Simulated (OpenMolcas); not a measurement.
# Geometry relaxation of GeF4 (part 1 of 4)

GeF4, computed with CASSCF/ANO-S-VDZP (OpenMolcas 26.06).

The geometry comes from this level: PBE0-D4/def2-TZVP.

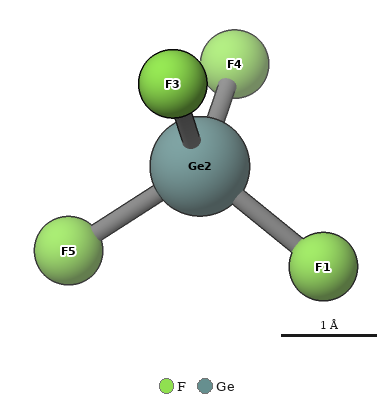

Fig. 1: The structure as given in the input (ball-and-stick view, seen at a tilt; atoms are numbered from 1 in the order of the input). Sticks mark near contacts. Bond lengths as drawn: F–Ge 1.69 Å.

### Results in brief

- outcome: converged
- total energy: −2473.381917 hartree
- CASSCF energy: −2473.381917 hartree
- basis functions: 83
- hardware: 1 thread of Intel Xeon (Granite Rapids), 64 GiB of memory available, shared host
- wall time: 32 s
- peak memory: 0.13 GiB

### Input
```
>>> EXPORT MOLCAS_PRINT=2

&GATEWAY
  BasisSet
  F.ANO-S-VDZP....
  F1 -0.454480 0.095450 1.626500 angstrom
  F3 1.278170 -1.095570 -0.164850 angstrom
  F4 -1.316060 -0.525960 -0.923330 angstrom
  F5 0.492370 1.526090 -0.538320 angstrom
  End of Basis
  BasisSet
  Ge.ANO-S-VDZP....
  Ge2 0.000000 0.000000 0.000000 angstrom
  End of Basis
  RICD
>>> COPY $CurrDir/step2.RasOrb $Project.RasOrb
>>> EXPORT MOLCAS_MAXITER=40
>>> Do While

&SEWARD

&RASSCF
  FileOrb=$Project.RasOrb
  Spin=1
  Nactel=2 0 0
  Inactive=33
  Ras2=2
  OrbListing=Nothing

&SLAPAF
>>> EndDo
```

Command:
```bash
export MOLCAS_MEM=1860
pymolcas step6.input > step6.log
```

### Log
```
--- Start Module: gateway ---

                                              &GATEWAY

                       available to each process: 1.9 GB of memory, 1 thread

++    Symmetry information:
      ---------------------

                    Character Table for C1

                             E
                    a        1  x, y, xy, Rz, z, xz, Ry, yz, Rx, I
--

++    Basis set information:
      ----------------------

      Basis set label: F.ANO-S...3S2P1D.

      Electronic valence basis set:
      ------------------
      Associated Effective Charge   9.000000 au
      Associated Actual Charge      9.000000 au
      Nuclear Model: Point charge

      Shell  nPrim  nBasis  Cartesian Spherical Contaminant
         s      10       3        X
         p       6       2        X
         d       3       1                 X

      Basis set label: GE.ANO-S...5S4P2D.

      Electronic valence basis set:
      ------------------
      Associated Effective Charge  32.000000 au
      Associated Actual Charge     32.000000 au
      Nuclear Model: Point charge

      Shell  nPrim  nBasis  Cartesian Spherical Contaminant
         s      17       5        X
         p      15       4        X
         d       9       2                 X
--

++    Molecular structure info:
      -------------------------

                    ************************************************
                    **** Cartesian Coordinates / bohr, angstrom ****
                    ************************************************

     Center  Label                x              y              z                     x              y              z
        1      F1              -0.858843       0.180374       3.073640             -0.454480       0.095450       1.626500
        2      F3               2.415391      -2.070327      -0.311521              1.278170      -1.095570      -0.164850
        3      F4              -2.486993      -0.993920      -1.744841             -1.316060      -0.525960      -0.923330
        4      F5               0.930444       2.883892      -1.017277              0.492370       1.526090      -0.538320
        5      GE2              0.000000       0.000000       0.000000              0.000000       0.000000       0.000000

                    ***************************************
                    *    InterNuclear Distances / bohr    *
                    ***************************************

               1 F1            2 F3            3 F4            4 F5            5 GE2
    1 F1       0.000000
    2 F3       5.219730        0.000000
    3 F4       5.219923        5.219811        0.000000
    4 F5       5.219785        5.219909        5.219737        0.000000
    5 GE2      3.196468        3.196469        3.196479        3.196469        0.000000

                    *******************************************
                    *    InterNuclear Distances / angstrom    *
                    *******************************************

               1 F1            2 F3            3 F4            4 F5            5 GE2
    1 F1       0.000000
    2 F3       2.762162        0.000000
    3 F4       2.762264        2.762205        0.000000
    4 F5       2.762191        2.762257        2.762166        0.000000
    5 GE2      1.691498        1.691499        1.691504        1.691499        0.000000
--

            Nuclear Potential Energy            453.50414439 au

--- Stop Module: gateway /rc=_RC_ALL_IS_WELL_ ---

>>> COPY step2.RasOrb step6.RasOrb

>>> EXPORT MOLCAS_MAXITER = 40

--- Start Module: seward ---

                                              &SEWARD

                       available to each process: 1.9 GB of memory, 1 thread

               SEWARD will generate:
                  Multipole Moment integrals up to order  2
                  Kinetic Energy integrals
                  Nuclear Attraction integrals (point charge)
                  One-Electron Hamiltonian integrals
                  Velocity integrals
                  Orbital angular momentum around (  0.0000   0.0000   0.0000 )
                  Velocity quadrupole around (  0.0000   0.0000   0.0000 )
                  RI decomposed two-electron repulsion integrals stored Cholesky style
                   - acCD auxiliary basis
                   - CD Threshold:   1.00E-04

                   Integrals are discarded if absolute value <: 1.00E-14
                   Integral cutoff threshold is set to       <: 1.00E-16

            Nuclear Potential Energy            453.50414439 au

      Basis set specifications :
      Symmetry species         a
      Basis functions           83

--- Stop Module: seward /rc=_RC_ALL_IS_WELL_ ---
--- Module seward spent 1 second ---

--- Start Module: rasscf ---

                                              &RASSCF

                       available to each process: 1.9 GB of memory, 1 thread

      Header of the ONEINT file:
      --------------------------

      OrdInt status: non-squared

      Cartesian coordinates in angstrom:
      -----------------------------------------------------
      No.  Label        X            Y            Z
      -----------------------------------------------------
       1   F1        -0.45448000   0.09545000   1.62650000
       2   F3         1.27817000  -1.09557000  -0.16485000
       3   F4        -1.31606000  -0.52596000  -0.92333000
       4   F5         0.49237000   1.52609000  -0.53832000
       5   GE2        0.00000000   0.00000000   0.00000000
      -----------------------------------------------------
      Nuclear repulsion energy =  453.50414439

++    Wave function specifications:
      -----------------------------

      Number of closed shell electrons          66
      Number of electrons in active shells       2
      Max number of holes in RAS1 space          0
      Max nr of electrons in RAS3 space          0
      Number of inactive orbitals               33
      Number of active orbitals                  2
      Number of secondary orbitals              48
      Spin quantum number                      0.0
      State symmetry                             1
--

++    Orbital specifications:
      -----------------------

      Symmetry species                           1
                                                 a
      Frozen orbitals                            0
      Inactive orbitals                         33
      Active orbitals                            2
      RAS1 orbitals                              0
      RAS2 orbitals                              2
      RAS3 orbitals                              0
      Secondary orbitals                        48
      Deleted orbitals                           0
      Number of basis functions                 83
--

++    CI expansion specifications:
      ----------------------------

      Number of CSFs                             3
      Number of spin combinations                3
      Number of determinants                     4
      Number of root(s) required                 1
      Root chosen for geometry opt.              1
      CI root used                               1

      highest root included in the CI            1
      max. size of the explicit Hamiltonian      3
--

++    Optimization specifications:
      ----------------------------

      RASSCF algorithm: LK RI/DF
      Maximum number of macro iterations       200
      Maximum number of SX iterations          100
      Threshold for RASSCF energy            1.000E-08
      Threshold for max MO rotation          1.000E-01
      Threshold for max BLB element          1.000E-04
      Level shift parameter                  5.000E-01
      Make Quasi-Newton update
--

      The MO-coefficients are taken from the file:
      step6.RasOrb
      Title: RASSCF average (pseudo-natural) orbitals

      Total molecular charge    0.00

      ************************************************************************************************************************
      *                                            Wave function control section                                             *
      ************************************************************************************************************************

                                         RASSCF iterations: Energy and convergence statistics
                                         ----------------------------------------------------

          iter iter root      energy       change     param      element    value   shift minimum  type update hh:mm:ss
 Nr of preliminary CI iterations:   1
      Total energies have been shifted. Add                -2000.00 au
        1   1    4    1  -473.38144769    0.00E+00   4.19E-06   22  60 1 -3.94E-06   0.00   0.00    SX    NO    0:00:00
        2   1    4    1  -473.38144769   -1.06E-10  -1.15E-06   22  60 1  2.77E-06   0.00   0.00    SX    NO    0:00:00
        3   1    3    1  -473.38144769    1.36E-12   4.97E-07   22  60 1 -2.00E-06   0.00   0.00    SX    NO    0:00:00
        4   1    3    1  -473.38144769   -1.41E-11   5.12E-07   22  60 1  1.43E-06   0.00   0.00    SX    NO    0:00:00
      Convergence after  4 iterations
        5   1    3    1  -473.38144769    9.09E-12   5.12E-07   22  60 1 -1.05E-06   0.00   0.00    SX    NO    0:00:00

      ************************************************************************************************************************
                                                      Wave function printout:
                       occupation of active orbitals, and spin coupling of open shells (u,d: Spin up or down)
      ************************************************************************************************************************

      Note: transformation to natural orbitals
      has been made, which may change the order of the CSFs.

      printout of CI-coefficients larger than  0.05 for root  1
      energy=   -2473.381448
      conf/sym  11     Coeff  Weight
             1  20   0.99490 0.98982
             3  02  -0.10091 0.01018

      Natural orbitals and occupation numbers for root  1
      sym 1:   1.979633   0.020367

      ************************************************************************************************************************
      *                                                    Final results                                                     *
      ************************************************************************************************************************

++    Final optimization conditions:
      ------------------------------

      Average CI energy                           -2473.38144769
      RASSCF energy for state  1                  -2473.38144769
      Super-CI energy                                -0.00000000
      RASSCF energy change                            0.00000000
      Max change in MO coefficients              -1.435E-06
      Max non-diagonal density matrix element     5.122E-07
      Maximum BLB matrix element                 -1.053E-06
      (orbital pair  22,  60 in symmetry   1)
      Norm of electronic gradient            3.513E-06
--

      Final state energy(ies):
      ------------------------

::    RASSCF root number  1 Total energy:  -2473.38144769
      Von Neumann Entropy (Root   1) =  0.08201

      Mulliken population analysis for root number:  1
      -----------------------------------------------

++    Molecular charges:
      ------------------

      Mulliken charges per centre
      ---------------------------

                F1      F3      F4      F5      GE2
      Total    9.5134  9.5134  9.5134  9.4757 29.9840

      N-E     -0.5134 -0.5134 -0.5134 -0.4757  2.0160

      Total electronic charge=   68.000000

      Total            charge=   -0.000000
--

      Expectation values of various properties for root number:  1
      -----------------------------------------------------------

++    Molecular properties:
      ---------------------

      Charge (e):
                      =   -0.0000
      Dipole Moment (debye):
      Origin of the operator (angstrom)=    0.0000    0.0000    0.0000
                   X=  5.1589E-02               Y=  1.5987E-01               Z= -5.6392E-02           Total=  1.7720E-01
      Quadrupole Moment (debye*angstrom):
      Origin of the operator (angstrom)=    0.0000    0.0000    0.0000
                  XX= -4.0374E+01              XY=  1.0726E-01              XZ= -3.8149E-02              YY= -4.0077E+01
                  YZ= -1.1697E-01              ZZ= -4.0368E+01
      In traceless form (debye*angstrom)
                  XX= -1.5146E-01              XY=  1.6089E-01              XZ= -5.7223E-02              YY=  2.9367E-01
                  YZ= -1.7545E-01              ZZ= -1.4221E-01
--

      LoProp population analysis for root number:  1
      -----------------------------------------------

++    LoProp analysis:
      ----------------

++    Static properties:
      ------------------

      LoProp Charges per center

                   F1       F3       F4       F5       GE2
      Nuclear      9.0000   9.0000   9.0000   9.0000  32.0000
      Electronic  -9.5351  -9.5351  -9.5351  -9.5058 -29.8888

      Total       -0.5351  -0.5351  -0.5351  -0.5058   2.1112
--

      Natural Bond Order analysis for root number:  1

++    Natural Bond Order analysis
      ---------------------------
      Based on LoProp computed density
      -------------------------------------------------------------------------------------
      Atom A       Atom B       Bond Order
      -------------------------------------------------------------------------------------
      NBO located      1.000 non-bonded electrons on atom F1
      NBO located      1.010 non-bonded electrons on atom F1
      NBO located      0.995 non-bonded electrons on atom F1
      NBO located      1.000 non-bonded electrons on atom F3
      NBO located      0.996 non-bonded electrons on atom F3
      NBO located      1.000 non-bonded electrons on atom F4
      NBO located      1.013 non-bonded electrons on atom F4
      NBO located      1.000 non-bonded electrons on atom F5
      NBO located      1.013 non-bonded electrons on atom F5
      NBO located      1.016 non-bonded electrons on atom F5
      NBO located      0.990 non-bonded electrons on atom GE2
      NBO located      0.997 non-bonded electrons on atom GE2
      NBO located      0.997 non-bonded electrons on atom GE2
      NBO located      0.997 non-bonded electrons on atom GE2
      NBO located      0.997 non-bonded electrons on atom GE2
      NBO located      0.998 non-bonded electrons on atom GE2
      NBO located      0.999 non-bonded electrons on atom GE2
      NBO located      1.000 non-bonded electrons on atom GE2
      NBO located      1.000 non-bonded electrons on atom GE2
      NBO located      1.000 non-bonded electrons on atom GE2
      NBO located      1.000 non-bonded electrons on atom GE2
      NBO located      1.000 non-bonded electrons on atom GE2
      NBO located      1.000 non-bonded electrons on atom GE2
      NBO located      1.000 non-bonded electrons on atom GE2
      The remaining   10.841 electrons are to be considered as diffuse
--

--

      Average orbitals are written to the RASORB file
      Natural orbitals for root   1 are written to the RASORB.1 file
      Spin density orbitals for root   1 are written to the SPDORB.1 file

--- Stop Module: rasscf /rc=_RC_ALL_IS_WELL_ ---
--- Module rasscf spent 1 second ---

--- Start Module: slapaf ---

                                              &SLAPAF

                       available to each process: 1.9 GB of memory, 1 thread

--- Stop Module: slapaf /rc=_RC_INVOKED_OTHER_MODULE_ ---

--- Start Module: alaska ---

                                              &ALASKA

                       available to each process: 1.9 GB of memory, 1 thread

                     Threshold for contributions to the gradient: 1.000E-07

                    ********************************************
                    * Symmetry Adapted Cartesian Displacements *
                    ********************************************

           Irreducible representation : a
           Basis function(s) of irrep: x, y, xy, Rz, z, xz, Ry, yz, Rx, I

 Basis Label        Type   Center Phase
   1   F1           x         1     1
   2   F1           y         1     1
   3   F1           z         1     1
   4   F3           x         2     1
   5   F3           y         2     1
   6   F3           z         2     1
   7   F4           x         3     1
   8   F4           y         3     1
   9   F4           z         3     1
  10   F5           x         4     1
  11   F5           y         4     1
  12   F5           z         4     1
  13   GE2          x         5     1
  14   GE2          y         5     1
  15   GE2          z         5     1

                     No automatic utilization of translational and rotational invariance of the energy is employed.

 RI-ERI gradients!

 **************************************************
 *              Molecular gradients               *
 **************************************************

  Irreducible representation: a
```
